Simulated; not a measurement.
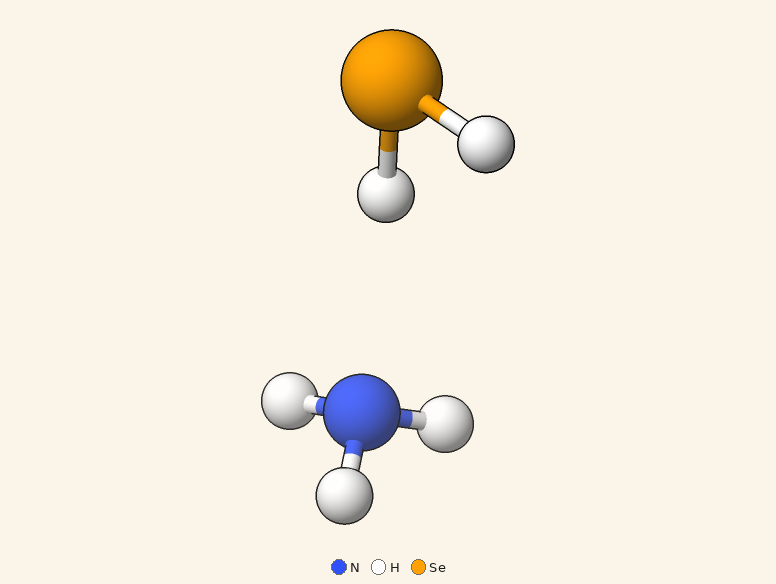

Geometry: a pair of rigid molecules at a changed separation. Method: RKS PBE-D4/def2-TZVPPD.

> What is the dispersion correction?

−4.3 kJ/mol.

Cost: the PBE-D4/def2-TZVPPD run behind this (7 atoms in its input) needed 0.95 s on 2 threads (processor not recorded). The program was a development build.
